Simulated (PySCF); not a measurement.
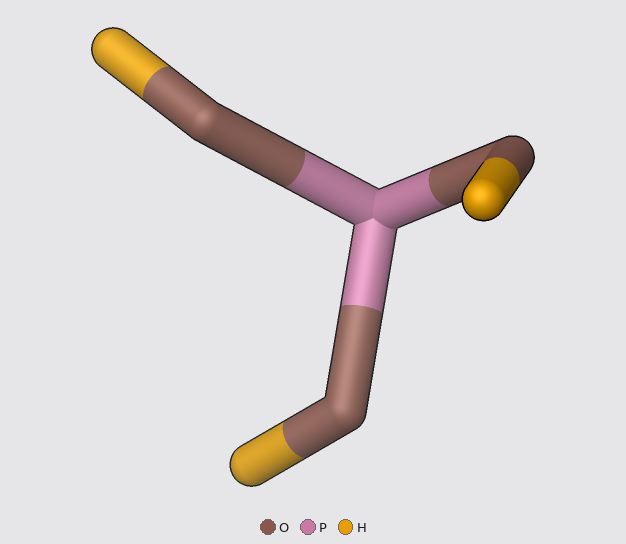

Geometry: a distorted geometry made from a computed GFN2-xTB structure, not a minimum. Properties computed with PBE0/def2-SVPD, gas phase (PySCF 2.14.0). Excitations: vertical, linear response.

Q: Give the brightest of the 5 lowest singlets at this level.

A: 6.86 eV.

Q: What is the dipole moment?

A: 2.36 D.

Q: What is the lowest vertical singlet excitation?

A: 5.95 eV.

Q: What is the HOMO–LUMO gap?

A: 7.15 eV.

Time and hardware: the TDDFT PBE0/def2-SVPD run behind this (7 atoms in its input) took 13 s of wall time on one thread (processor not recorded).
